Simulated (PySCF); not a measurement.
Run report: C5H4ClN, NMR shielding calculation

System: C5H4ClN.
Method: GIAO PW91/pcSseg-1 NMR shielding, non-relativistic, gas phase (PySCF 2.14.0).

The geometry comes from this level: GFN2-xTB. It belongs to a series of runs on one base structure; here: PW91/pcSseg-1; aux def2-qzvpp-jkfit. Figures and captions count atoms from 1; the log counts them from 0 in places.

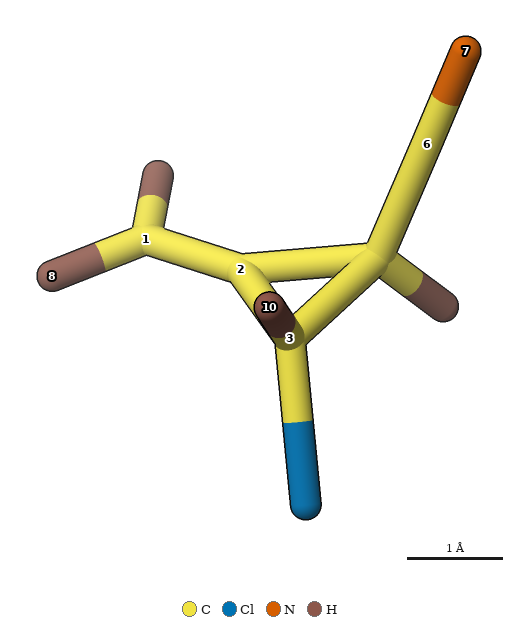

The structure as given in the input (stick view, seen at a tilt; atoms are numbered from 1 in the order of the input). Bond lengths as drawn: C–C 1.31 to 1.53 Å, C–Cl 1.76 Å, C–H 1.08 to 1.09 Å and C–N 1.14 Å.

**Results in brief**

```csv
quantity,value
outcome,converged
total energy,−707.650923 hartree
HOMO,−7.28 eV
LUMO,−2.51 eV
dipole moment,3.16 D
"isotropic shielding, C",42.5 to 165.9 ppm
"isotropic shielding, Cl",733.7 ppm
"isotropic shielding, N",−29.9 ppm
"isotropic shielding, H",25.3 to 29.7 ppm
hardware,"1 CPU thread, shared host"
wall time,19 s
peak memory,0.63 GiB
```

Settings chosen away from the usual ones: PW91/pcSseg-1; aux def2-qzvpp-jkfit.

**The input**
```
{"job": {"kind": "nmr", "xc": "PW91", "basis": "pcSseg-1", "pop": true, "scf": {"aux": "def2-qzvpp-jkfit"}}, "charge": 0, "multiplicity": 1}
C     -1.150828     1.474553    -0.122204
C     -0.485419     0.350300    -0.120400
C     -0.392420    -1.059210     0.231455
Cl    -1.387562    -2.242200    -0.618171
C      0.734857    -0.375165    -0.546345
C      1.969253    -0.138614     0.118394
N      2.959294     0.055201     0.658212
H     -2.127624     1.546251     0.326676
H     -0.748004     2.368264    -0.569282
H     -0.207418    -1.360533     1.254745
H      0.841294    -0.616177    -1.599125
```

The first line tells a small driver script what to run in PySCF; the rest is the geometry in Å.

Command:
```bash
OMP_NUM_THREADS=1 python <driver script> task.json out
```

**The program's output**
```
final grid: 100272 points
cycle   1  E = -707.5825210226  dE =  9.893e-01  |g| = 5.205e-01  |ddm| = 3.409e+00
cycle   2  E = -707.2555827445  dE =  3.269e-01  |g| = 1.274e+00  |ddm| = 1.839e+00
cycle   3  E = -707.6258904214  dE = -3.703e-01  |g| = 3.206e-01  |ddm| = 1.401e+00
cycle   4  E = -707.6502325643  dE = -2.434e-02  |g| = 5.090e-02  |ddm| = 2.823e-01
cycle   5  E = -707.6507484189  dE = -5.159e-04  |g| = 2.628e-02  |ddm| = 9.490e-02
cycle   6  E = -707.6509132561  dE = -1.648e-04  |g| = 6.205e-03  |ddm| = 3.383e-02
cycle   7  E = -707.6509192238  dE = -5.968e-06  |g| = 3.956e-03  |ddm| = 9.539e-03
cycle   8  E = -707.6509227926  dE = -3.569e-06  |g| = 9.667e-04  |ddm| = 3.322e-03
cycle   9  E = -707.6509230243  dE = -2.317e-07  |g| = 2.290e-04  |ddm| = 9.971e-04
cycle  10  E = -707.6509230364  dE = -1.217e-08  |g| = 6.930e-05  |ddm| = 2.611e-04
cycle  11  E = -707.6509230372  dE = -7.501e-10  |g| = 3.883e-05  |ddm| = 9.784e-05
cycle  12  E = -707.6509230375  dE = -3.349e-10  |g| = 1.347e-05  |ddm| = 5.289e-05
converged SCF energy = -707.6509230375

GIAO shielding tensors (ppm)
atom      isotropic    diamagn.    paramagn.     s11        s22        s33       span
  0 C       62.488     255.124    -192.636    -40.012     58.542    168.934    208.947
  1 C       42.538     260.761    -218.222    -47.088      4.876    169.827    216.915
  2 C      137.872     247.000    -109.129     97.866    124.366    191.383     93.517
  3 Cl     733.671    1145.639    -411.968    528.411    594.504   1078.097    549.686
  4 C      165.852     251.213     -85.360    130.955    153.400    213.202     82.246
  5 C       64.568     257.721    -193.153    -53.308    -43.455    290.467    343.775
  6 N      -29.908     341.003    -370.911   -205.653   -186.603    302.532    508.185
  7 H       25.285      29.426      -4.141     22.710     23.920     29.224      6.514
  8 H       25.321      29.966      -4.645     22.921     23.937     29.103      6.182
  9 H       27.794      29.174      -1.381     21.520     26.950     34.911     13.391
 10 H       29.708      28.526       1.182     23.616     29.007     36.500     12.884
```

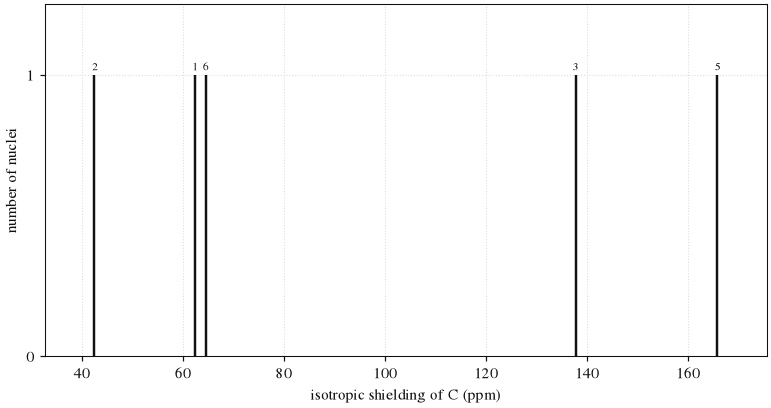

Isotropic shieldings of the carbon nuclei in this fixed geometry, labelled by atom number; shielding grows to the right, so chemical shift grows to the left. The least shielded is C2 (42.5 ppm), the most shielded C5 (165.9 ppm).

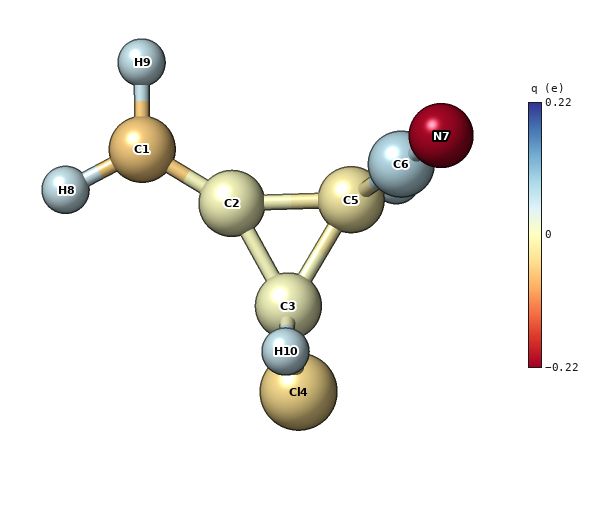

Hirshfeld charges, as the colour of each atom (ball-and-stick view, seen at a tilt; atoms are numbered from 1 in the order of the input). By element: C −0.06 to +0.07, Cl −0.04, N −0.21 and H +0.06 to +0.07 e.

Hardware used: one thread of Arm Neoverse V1. The machine was shared with other jobs.
